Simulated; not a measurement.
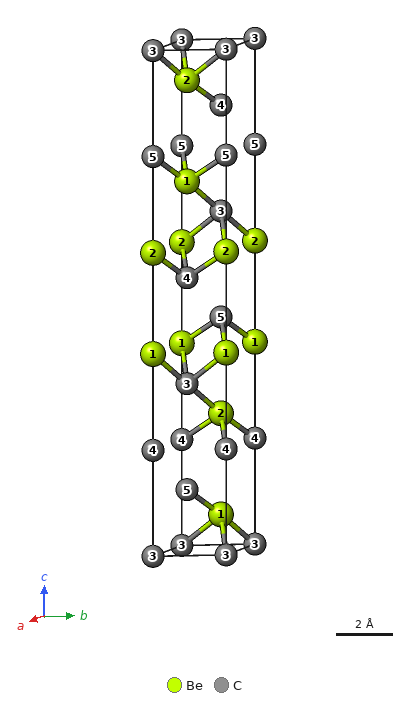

Fig. 1: The structure (ball-and-stick view of the cell 3 times as large as that of the calculation, set on its symmetry axes, seen slightly off an axis; atoms are numbered from 1 in the order of the input).

Single-point calculation of Be₂C₃

System: Be₂C₃ (R-3m, 5 atoms in the cell).
Method: DFT PBE, scalar-relativistic, plane waves, PAW, no spin polarisation.

The structure was made by swapping elements on the sites of another compound; it need not be a known phase. It belongs to a series of runs on one base structure; here: tetradymite type (R-3m, No. 166). Figures and captions count atoms from 1; the log counts them from 0 in places.

The input:
```yaml
crystal:
  lattice:
    - [1.3374099372, 0.7721539873, 6.1995734678]
    - [-1.3374099372, 0.7721539873, 6.1995734678]
    - [0.0, -1.5443079745, 6.1995734678]
  atoms:
    - { symbol: Be, position: [0.4, 0.4, 0.4] }
    - { symbol: Be, position: [0.6, 0.6, 0.6] }
    - { symbol: C, position: [0.0, 0.0, 0.0] }
    - { symbol: C, position: [0.2095, 0.2095, 0.2095] }
    - { symbol: C, position: [0.7905, 0.7905, 0.7905] }
basis:
  ecutwfc: 420
kpoints:
  mp_grid: { grid: [6, 6, 6] }
hamiltonian:
  xc: pbe
scf:
  occupations: { method: gaussian, width: 0.1 }
  lower_state_search: "off"
output:
  forces: true
  stress: true
  eigenvalues: true
```

Machine: 1 thread of Arm Neoverse V1, 24 GiB of memory available, shared host.

Launch command:
```bash
dft run input.yaml --threads 1 --pin off --max-ram 2560MiB --backend cpu --events-out ev --progress --plain --runs-dir out
```

What the program printed:
```
basis.fft_grid_basis auto: the FFT boxes are laid along the combinations [[1, 0, -1], [0, 1, -1], [0, 0, 1]] of the cell's own vectors, 2.675, 2.675 and 6.389 Å long. The dense box has 18×18×45 points. Along the cell's own vectors, as sized, it would have 45×45×45, 6.25 times as many. Of the 12 symmetry operations that the crystal satisfies within crystal.symmetry.tolerance (time reversal apart; of a slab, those that keep its plane) the dense box along the cell's own vectors carries 12, and the one as laid loses 8 of those. basis.fft_grid_basis: typed keeps the cell's own vectors: state it where this run's energies or levels are differenced outside the engine with another run's, or held beside a run that keeps those vectors.
Engine: dft, aarch64-unknown-linux-gnu
Pseudopotentials: kind: paw
Pseudopotential: Be, paw, valence charge 2, recommended cutoff 420 eV (normal), Be.paw
Pseudopotential: C, paw, valence charge 4, recommended cutoff 420 eV (normal), C.paw
Functional definition: PBE
  parameter kappa = 0.804
  parameter beta = 0.06672455060314922
  exchange = pbe_x(kappa = kappa, mu = beta*pi^2/3)
  correlation = pbe_c(beta = beta)
Crystal: 5 atoms, lattice volume = 38.413 Å³
Basis set: ecut = 420 eV, 771 PW (Γ), FFT grids on a1−a3, a2−a3, a3, exchange–correlation on 36×36×90 points (8 copies of the dense FFT grid, shifted against one another)
Bands: 13, of which v1, the nominal top of the filled ones, is band 8 counted from 1 (7 counted from 0)
Symmetry: 12 space group operations
Space group: R-3m (ITA 166), of the structure as read, at distance tolerance 3.4e-5 Å
k-points: 32 of 216
Non-local potential: Be, projectors of the file, l = 0: 2, l = 1: 2, l = 2: 1
Non-local potential: C, projectors of the file, l = 0: 2, l = 1: 2, l = 2: 1
PAW form: soft (Blöchl's): semilocal exchange-correlation on the pseudo side does not see the compensation charge
PAW one-centre angular grid: Be, 110 points (default); XC on 64 Gauss nodes
PAW one-centre angular grid: C, 110 points (default); XC on 64 Gauss nodes
Initial density: superposition of atomic densities (neutral atoms: chi_scale 0, normalization atom), corrected by the library's trained network
Initial wavefunctions: pseudopotential atomic-orbital guess
Functional: x = pbe(κ = 0.804, μ = 0.2195149727645171), c = pbe(β = 0.06672455060314922)
SCF iter   1: F=—  HF=-928.597849 eV  |F-HF|=—  |Δ(HF+E_count)|=         —  Δρ=5.67e-3  dr2=2.20e-2  ethr=1.77e-3  ⟨swp⟩=5.5  Hψ=2473  notcnv=0
preconditioner: auto → none  [metal: Δε(μ)=0.094 eV  Ē_g=9.352 eV  σ=0.100 eV  W_gap=0.48  n_scr=4 (ndim 8)  ℏωp=24.0 eV  f_vac=0.000  D(μ)=2.06/eV (n_scr^D=24)  sad-step TF]
SCF iter   2: F=—  HF=-928.595595 eV  |F-HF|=—  |Δ(HF+E_count)|=   2.25e-3  Δρ=3.60e-3  dr2=1.04e-2  ethr=1.37e-4  ⟨swp⟩=1.0  Hψ=672  notcnv=0
SCF iter   3: F=—  HF=-928.594156 eV  |F-HF|=—  |Δ(HF+E_count)|=   1.44e-3  Δρ=5.56e-4  dr2=4.37e-4  ethr=6.51e-5  ⟨swp⟩=1.0  Hψ=400  notcnv=0
SCF iter   4: F=—  HF=-928.594086 eV  |F-HF|=—  |Δ(HF+E_count)|=   6.96e-5  Δρ=3.32e-4  dr2=1.36e-4  ethr=2.73e-6  ⟨swp⟩=2.1  Hψ=542  notcnv=0
SCF iter   5: F=—  HF=-928.594077 eV  |F-HF|=—  |Δ(HF+E_count)|=   8.84e-6  Δρ=1.13e-4  dr2=1.38e-5  ethr=8.48e-7  ⟨swp⟩=1.0  Hψ=397  notcnv=0
SCF iter   6: F=—  HF=-928.594024 eV  |F-HF|=—  |Δ(HF+E_count)|=   5.29e-5  Δρ=2.07e-5  dr2=4.94e-7  ethr=8.61e-8  ⟨swp⟩=1.0  Hψ=397  notcnv=0
SCF iter   7: F=-928.594024 eV  HF=-928.594024 eV  |F-HF|=1.04e-9  |Δ(HF+E_count)|=   1.36e-8  Δρ=2.08e-6  dr2=2.04e-9  ethr=6.25e-10  ⟨swp⟩=6.2  Hψ=1450  notcnv=0
SCF 1 converged in 7 iterations: F = -928.594024 eV  dr2 = 2.04e-9
  greatest PAW one-centre occupation: 0.710 electrons in one spin orbital (limit 2), on the C atom at site 4 (counted from 0), in its partial waves of l = 0
SCF converged after 7 iterations
Free energy (F): -928.594024 eV
Harris-Foulkes:  -928.594024 eV  (|F-HF|=1.04e-9)
Internal energy: -928.583181 eV  (E = F + TS)
E sigma→0 (E₀):  -928.588603 eV
Entropy (-TS):   -0.010843 eV (-2.169 meV/atom)
Fermi energy:    7.792849 eV
--- Per-component energies (eV) ---
  E_band       = 33.469846
  E_kinetic    = 283.376671
  E_local      = -192.313399  (includes V_loc(G=0)·N_el)
  E_nonlocal   = 92.402239
  E_hartree    = 39.989661
  E_xc         = -177.612186
  E_vxc        = -212.243175  (∫ρ·V_xc dr)
  E_paw        = -412.814951  (= ΣΔE_a)
  E_vpaw       = -17.731872  (= ΣTr[D̂ρ^β])
  E_aug_tail   = 0.000010  (compensation charges beyond the density's cutoff)
  E_ewald      = -561.611227
  E_smearing   = -0.010843  (= −TS)
  E_closure    = 0.000000  (closes the sum)
  Σ components = -928.594024   (vs F -928.594024, Δ=0.00e0)
--- Forces (eV/Å), atoms counted from 1 ---
  atom   1  Be    -0.00000000    -0.00000000    -0.87462350
  atom   2  Be     0.00000000     0.00000000     0.87462350
  atom   3  C     -0.00000000    -0.00000000     0.00000000
  atom   4  C     -0.00000000    -0.00000000    -3.77162593
  atom   5  C     -0.00000000     0.00000000     3.77162593
  max |Σ_I F_I| component: 1.85e-17 eV/Å
--- Stress (GPa, compression-positive) ---
       -6.594568      -0.000000      -0.000000
       -0.000000      -6.594568      -0.000000
       -0.000000      -0.000000     -18.777915
  P = ⅓ Tr σ = -10.6557 GPa (-106.557 kbar)
--- Band table (eV; the first three rows and the last of 32) ---
  k-point 0: bands = ["-7.2202", "-4.7845", "-3.6593", "4.7606", "4.9370", "10.0777", "10.0777", "10.7479", "10.7479", "11.2936", "11.2936", "13.2287", "18.9691"]
  k-point 1: bands = ["-6.6244", "-4.2512", "-3.0626", "4.7536", "5.5938", "7.5431", "8.5988", "9.0136", "9.9164", "10.0480", "11.3759", "12.7745", "18.2821"]
  k-point 2: bands = ["-4.9009", "-2.6782", "-1.5387", "3.2079", "4.1396", "5.5601", "6.3460", "7.8575", "8.3146", "8.3992", "11.1762", "11.2767", "16.5458"]
  k-point 31: bands = ["-6.7005", "-6.2304", "-1.7837", "1.4813", "8.1847", "10.0840", "10.0840", "10.7667", "10.7667", "11.2507", "11.2507", "12.2186", "19.5170"]
```

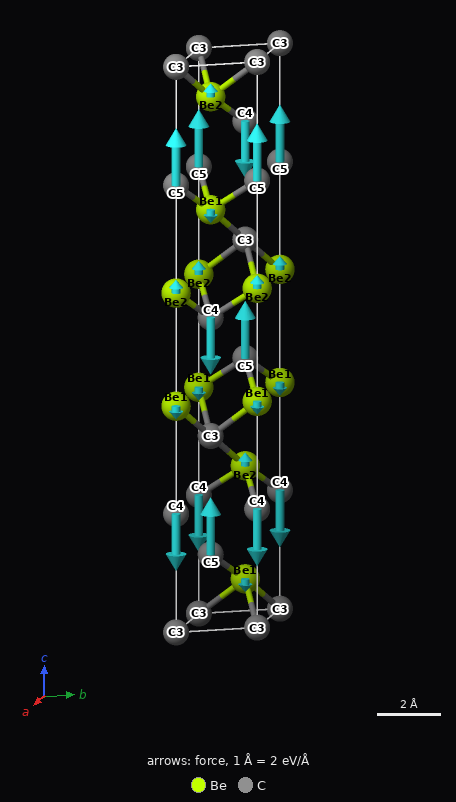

Fig. 2: Forces on the atoms as teal arrows (ball-and-stick view of the cell 3 times as large as that of the calculation, set on its symmetry axes, seen slightly off an axis; atoms are numbered from 1 in the order of the input). The largest act on C4, C5 (3.77 eV/Å). The geometry is not a stationary point of this energy.

Key numbers:

- outcome: converged
- space group (tolerance 0.01 Å): R-3m (166)
- electrons treated: 16
- free energy: −928.5940 eV
- Fermi energy: 7.793 eV
- gap on the k-point mesh: none (metallic)
- pressure: −10.66 GPa
- largest force (length of the vector): 3.772 eV/Å
- wall time: 1.3 s
- peak memory: 0.27 GiB
